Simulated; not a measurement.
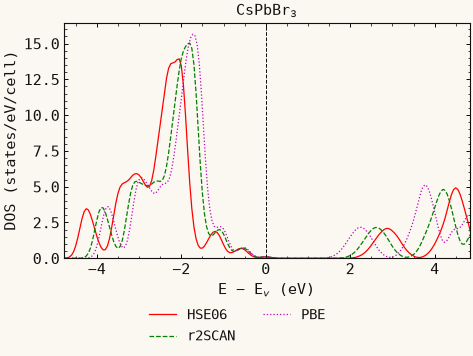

Total densities of states of CsPbBr₃, space group P4/mmm (No. 123), 5 atoms in the cell, cubic perovskite type, uniaxial (z) strain +2.5%, by three methods on the same cell. The curves are built from the levels of the k mesh with Gaussians 0.3 eV wide, which also blur the band edges. Each is counted from its own valence-band top.

How do the methods compare?

Answer. HSE06 gives a gap of 2.27 eV, r2SCAN gives a gap of 2.03 eV and PBE gives a gap of 1.65 eV. In the window shown, the tallest filled peak lies at −2.0 eV in HSE06, −1.8 eV in r2SCAN and −1.7 eV in PBE.

Settings. HSE06: DFT, HSE06, plane waves, PAW, no spin polarisation, 4×4×4 k mesh, 420 eV cutoff. r2SCAN: DFT, r2SCAN, plane waves, PAW, no spin polarisation, 4×4×4 k mesh, 500 eV cutoff. PBE: DFT, PBE, plane waves, PAW, no spin polarisation, 4×4×4 k mesh, 420 eV cutoff.

Spin-orbit coupling is left out, which matters for Pb.

Wall time of the runs with 5 atoms in the input: PBE single point, 3.8 s; r2SCAN single point, 8 s; HSE06 single point, 3 min. They ran on 4 threads of Intel Xeon Platinum 8259CL (Skylake/Cascade Lake). Each time covers all that its run computed. The hosts were shared, so the times are rough. The program was a development build.
